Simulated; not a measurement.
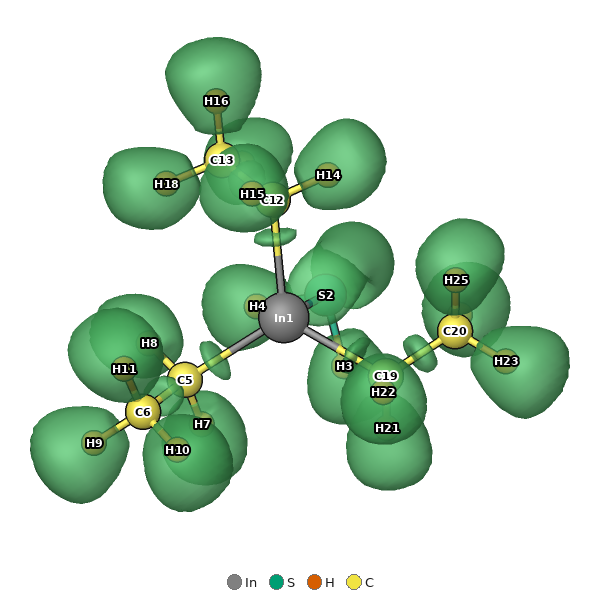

Figure 1: C$_{6}$H$_{17}$InS (In(H2S)Et3). Isosurface of the electron localisation function at 0.85 (green), seen at a tilt. Core shells and regions of very low density are left out.

Geometry: r2SCAN-D4/def2-SVP; core potentials replace the inner electrons of In.

These are results of an electronic-structure code, RKS PBE0-D4/def2-TZVP, not measurements.

```xyz
25

In   -0.0788   -0.1404   -0.2548
S     0.2542   -0.2236    2.6477
H     0.8014   -1.4603    2.6131
H     1.4668    0.3744    2.5924
C     2.0963    0.0472   -0.5946
C     2.4981    0.0193   -2.0706
H     2.5964   -0.7750   -0.0500
H     2.4406    0.9869   -0.1244
H     3.5908    0.1101   -2.2158
H     2.1907   -0.9194   -2.5631
H     2.0349    0.8439   -2.6395
C    -1.2933    1.6941   -0.2059
C    -0.6300    2.8447    0.5508
H    -2.2752    1.4482    0.2363
H    -1.4984    1.9914   -1.2510
H    -1.2439    3.7648    0.5510
H    -0.4507    2.5917    1.6122
H     0.3495    3.1142    0.1178
C    -1.0360   -2.1226   -0.3264
C    -2.3046   -2.2234    0.5194
H    -0.2926   -2.8795   -0.0169
H    -1.2627   -2.3465   -1.3846
H    -2.7731   -3.2241    0.4690
H    -2.1110   -2.0207    1.5882
H    -3.0694   -1.4956    0.1996
```

> Where are the electrons localised?

The ELF exceeds this value in three regions between bonded C–C atoms (shared pairs), 17 regions around hydrogen nuclei, three lobes of the valence shell of C pointing towards In (polar bonds) and one region wrapped around S (its valence shell). Along the contacts the grid gives the following. C–C (1.53 Å): the ELF peaks at about 0.95 between the atoms, as expected for a covalent bond. C–In (2.20 Å): the ELF peaks at about 0.90 in the valence shell of C, 0.7 Å from its nucleus, and drops to about 0.20 between the two atoms.

The PBE0-D4/def2-TZVP single point behind this (25 atoms in its input) took 20 s on 4 threads of Arm Neoverse V2. The command was `dft run in.yaml --threads 4 --pin off --events-out ev --progress --plain --max-ram 6963MiB`. The host was shared with other jobs. The program was a development build.
